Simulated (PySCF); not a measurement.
Atomic calculation, with input and output: As⁺

As⁺, configuration 1s2 2s2 2p6 3s2 3p6 3d10 4s2 4p2, multiplicity 3. Computed at this level: unrestricted HSE06, aug-cc-pVQZ-DK, spin-free X2C-1e, Gaussian nucleus (PySCF).

**Input**
```python
from pyscf import gto, scf, dft, mp, cc
import basis_set_exchange as bse
mol = gto.M(atom="As 0 0 0", charge=1, spin=2, symmetry="D2h",
            basis=gto.basis.parse(bse.get_basis("aug-cc-pVQZ-DK", elements=["As"], fmt="nwchem")),
            nucmod="G")
mf = dft.UKS(mol, xc="HSE06").sfx2c1e()
mf.irrep_nelec = {'Ag': (6, 6), 'B1g': (1, 1), 'B2g': (1, 1), 'B3g': (1, 1), 'B1u': (3, 2), 'B2u': (3, 2), 'B3u': (2, 2)}
mf.kernel()
```

The script is an equivalent of what the driver set up; the driver started from orbitals of its own, so the log can be shorter than this script's would be, and it computed the properties (radii, ⟨L²⟩, response) afterwards. It held the occupations shell by shell, which the script's counts by irreducible representation don't always enforce.

Hardware: 1 CPU thread, shared host.

**Output (extracts)**
```
damping factor = 0
level_shift factor = 0
DIIS = <class 'pyscf.scf.diis.CDIIS'>
diis_start_cycle = 1
diis_space = 10
diis_damp = 0
SCF conv_tol = 1e-09
SCF conv_tol_grad = None
number electrons alpha = 17  beta = 15
XC functionals = HSE06
    J. Heyd, G. E. Scuseria, and M. Ernzerhof.,  J. Chem. Phys. 118, 8207 (2003)
    J. Heyd, G. E. Scuseria, and M. Ernzerhof.,  J. Chem. Phys. 124, 219906 (2006)
    A. V. Krukau, O. A. Vydrov, A. F. Izmaylov, and G. E. Scuseria.,  J. Chem. Phys. 125, 224106 (2006)
cycle= 1 E= -2260.07826845712  delta_E= -0.00693  |g|= 0.117  |ddm|= 1.25
cycle= 2 E= -2260.07861680286  delta_E= -0.000348  |g|= 0.101  |ddm|= 0.875
cycle= 3 E= -2260.07996405676  delta_E= -0.00135  |g|= 0.00228  |ddm|= 0.423
cycle= 4 E= -2260.07996528408  delta_E= -1.23e-06  |g|= 0.000228  |ddm|= 0.0133
cycle= 5 E= -2260.07996530646  delta_E= -2.24e-08  |g|= 9.74e-06  |ddm|= 0.00199
cycle= 6 E= -2260.07996530649  delta_E= -2.91e-11  |g|= 2.66e-07  |ddm|= 7.13e-05
converged SCF energy = -2260.07996530649  <S^2> = 2.0026443  2S+1 = 3.0017623
```

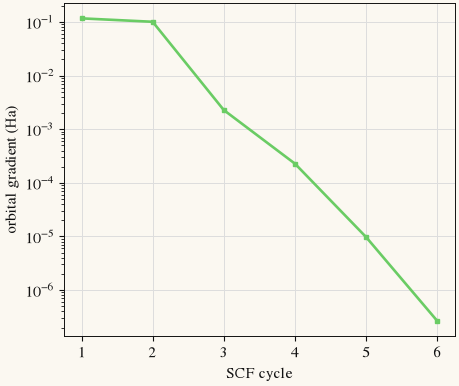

*Convergence: orbital gradient against the SCF cycle.*

The residual falls at every step. It goes from 0.12 to 2.7×10⁻⁷ in 6 steps.

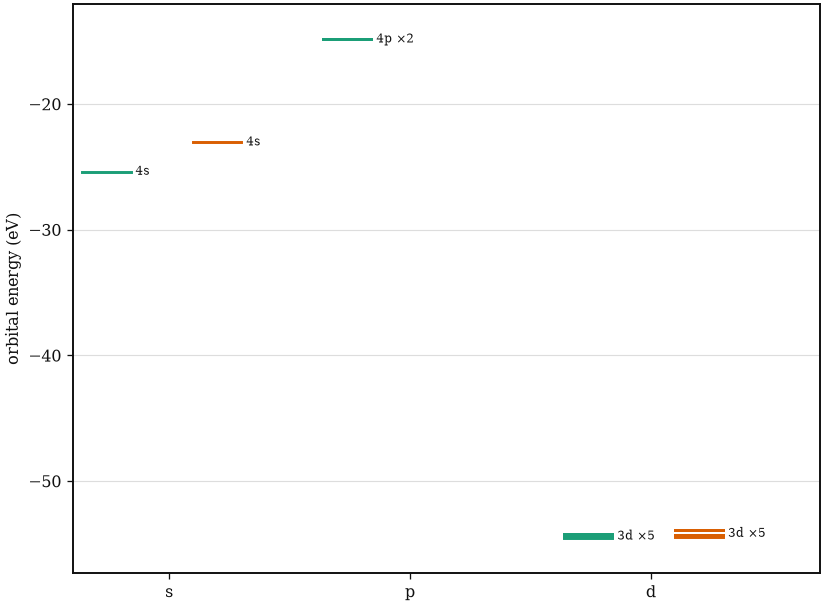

*Orbital energies of the mean field, from the top down to −54.6 eV, by angular momentum, α spin at the left of each column and β at the right; ×n counts the orbitals under one label.*

The highest filled orbital is 4p α at −14.9 eV, the lowest empty one p α at −13.2 eV.

**Key numbers**

| quantity | value |
| --- | --- |
| outcome | converged |
| total energy | −2260.0800 hartree |
| ⟨S²⟩ | 2.003 |
| ⟨L²⟩ | 2.01 |
| SCF iterations | 6 |
| CPU time | 5.7 s (integrals apart) |
